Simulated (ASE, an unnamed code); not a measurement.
## Graphene/h-AlN heterobilayer (68 atoms): a reference run and its variants

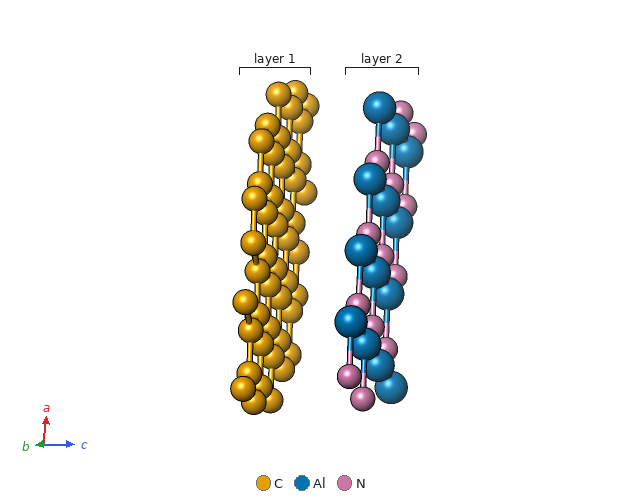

The cell (carbon orange, aluminium blue, nitrogen pink). Some periodic images of atoms are drawn too.

The cell holds 68 atoms: 42 C, 13 Al and 13 N. Its edges and angles: a = 11.279 Å, b = 11.279 Å, c = 19.440 Å, α = 90.0°, β = 90.0°, γ = 120.0°. It derives from C and AlN. 21 cells of graphene (a = 2.46 Å, strained +0.05 %) and 13 cells of h-AlN (a = 3.13 Å, -0.05 %) on one hexagonal cell, twist 57.00 deg; facing planes 3.44 Å apart; 16 Å of vacuum; displaced by a Gaussian of 0.01 Å. Regions: layer 1, 42 atoms (42 C); layer 2, 26 atoms (13 Al and 13 N). Vacuum lies along c.

Geometry: as built.

Reference run: Kohn-Sham DFT, PBE+D3(BJ), PAW (set soft_2), plane waves (unnamed code), cutoff 420 eV, k-mesh 2×2×1, fermi-dirac smearing of 0.025 eV.

```
r.m.s. force component : 0.4778 eV/Å
SCF cycles             : 13
time                   : 6.6 min on 4 threads of Arm Neoverse V1, shared host
```

In doubt: Bader basins on short bonds can need a finer grid (in some of the runs), which bears on Bader charges.

Q: Estimate how much each variant changes the results, and its time and memory.
- support functions low
- isolated slab (cell lengthened by the program)
- k-mesh 3×3×1
- functional r2SCAN+D3(BJ) (500 eV)

Differences are against the plane-wave reference (Kohn-Sham DFT, PBE+D3(BJ), PAW (set soft_2), plane waves), whose r.m.s. force component is 0.478 eV/Å. Energies are set beside the reference only for runs with its functional, potentials and electron count. Times are for 4 threads of Arm Neoverse V1, shared host. The reference's time includes Bader charges, the DOS, ELF and grids, which some other runs skip.

```tsv
run	Δ force, r.m.s. (meV/Å)	share of r.m.s. force (%)	Δ energy (meV/atom)	cycles	time	host memory (GiB)
reference	-	-	-	13	6.6 min	6.5
support functions low	0.48	0.101	-3.44	13	98 s	3.2
isolated slab (cell lengthened by the program)	2.70	0.566	0.212	12	3.3 min	6.3
k-mesh 3×3×1	41.0	8.59	-3.19	10	3.2 min	6.0
functional r2SCAN+D3(BJ) (500 eV)	15.7	3.29	-	12	3.3 min	7.4
```

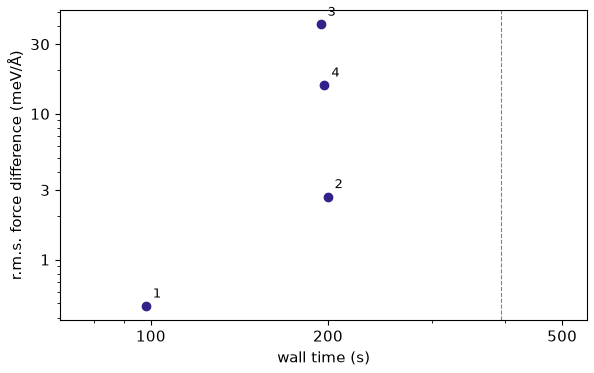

Force difference from the reference against wall time; the dashed line marks the reference's time. Points: 1 support functions low; 2 isolated slab (cell lengthened by the program); 3 k-mesh 3×3×1; 4 functional r2SCAN+D3(BJ) (500 eV).

The change to functional r2SCAN+D3(BJ) (500 eV) moves the forces by 16 meV/Å r.m.s. (3.3 %). Among numerical settings the force difference runs from 0.48 meV/Å (support functions low) to 41 meV/Å (k-mesh 3×3×1). The tighter setting k-mesh 3×3×1 moves forces by 8.6 %, so the reference isn't converged in that respect. Differences between support functions and plane waves include what basis error the plane-wave run still has. The slab bears a dipole and has periodic images along its normal, so a spurious field crosses the vacuum.

[Logs are printed without paths, hosts, clocks, repeated set-up lines and the standing remarks that a program may print on its own settings, such as how far it seeks lower states.]

[Hosts, paths, dates, database ids (printed as entryN), source tags and the programs' standing remarks are cut or masked in the printed files.]
